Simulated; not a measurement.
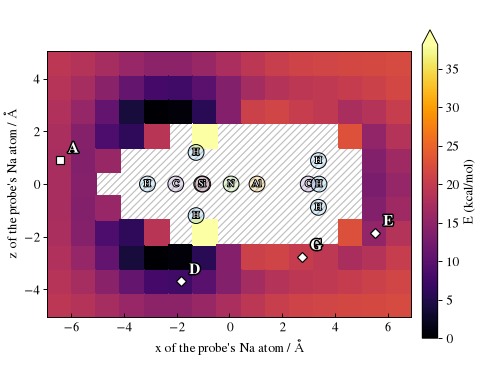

C₃H₆AlNSi (SMILES [CH3][Al]1[N]=C=C[SiH2]1) with the probe Na+. The probe is moved over the plane through the molecule's long axis and the normal of its main plane. Coordinates scanned: (1) x of the probe's Na atom; (2) z of the probe's Na atom. Nothing is relaxed (molecule and probe rigid). Grid: 15 × 11 points. At 43 points there is no value (left out of the scan, as a rule where atoms come close). Energies are in kcal/mol, from the lowest grid point. Energies and slopes of some neighbouring points disagree (a jump in structure or state, or too coarse a mesh). Theory: RKS PBE0-D4/def2-SVP.

Drawn: one coloured cell a grid point, labelled circles for the molecule's atoms, projected on the plane, one colour for all values above the top of the scale, hatched blanks where no value was computed, lettered points.

> Rank the lettered points by energy, lowest first.

D (7.5 kcal/mol), E (15.0 kcal/mol), A (17.3 kcal/mol), G (20.1 kcal/mol).

A run of the calculation behind this (13 atoms in its input) took 22 min (wall time) on one thread of Intel Xeon Platinum 8375C (Ice Lake). The host was shared, and the program was a development build.
